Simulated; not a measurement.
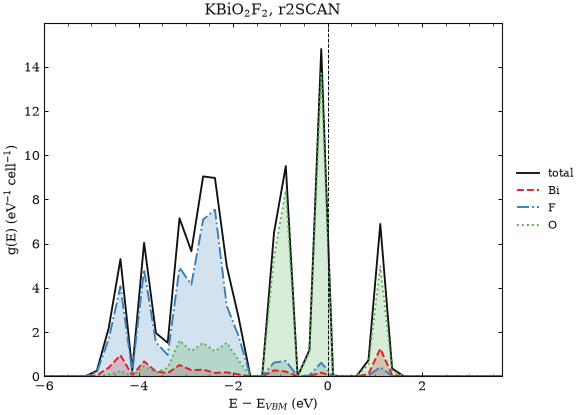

Density of states. Energies are counted from the top of the valence band. The partial curves are projected on Löwdin-orthogonalised atomic shells.

System: KBiO2F2, space group P1 (No. 1), 6 atoms in the cell.

Space group P1 (No. 1). a = 4.388 Å, b = 4.391 Å, c = 7.128 Å, α = 106.96°, β = 90.97°, γ = 118.76°
| atom | site | symmetry | x | y | z |
| --- | --- | --- | --- | --- | --- |
| F | 1a | 1 | 0.3072 | 0.6439 | 0.0759 |
| F | 1a | 1 | 0.5961 | 0.2250 | 0.9383 |
| O | 1a | 1 | 0.1071 | 0.1927 | 0.3080 |
| O | 1a | 1 | 0.8890 | 0.8086 | 0.6882 |
| K | 1a | 1 | 0.5417 | 0.0456 | 0.5123 |
| Bi | 1a | 1 | 0.9630 | 0.0076 | 0.9849 |

DFT with r2SCAN, PAW plane waves, no spin polarisation, 5×5×3 k mesh, 500 eV cutoff, Fermi-Dirac smearing of 0.14 eV.

Metal or insulator, going by the density of states?

There is a gap; over the k points computed it is 0.69 eV.

What is the character of the states on either side of the gap?

By projected weight, the top eV of the valence band is O almost alone; the bottom eV of the conduction band is O (75 %) and Bi (20 %).

Where is the tallest peak in the window, and which states make it?

The tallest peak in the window is at −0.1 eV; by projected weight it is O almost alone.

The structure was built from a prototype or by substitution, so it need not be a known phase. The atoms aren't at rest in this cell (largest force 2.9 eV/Å), so the relaxed material can differ. The cell is at −9 GPa in this functional. Spin-orbit coupling is left out, which matters for Bi.

Run time: the run behind this (6 atoms in its input) took 40 s (wall time) on one thread (processor not recorded). The program was a development build.
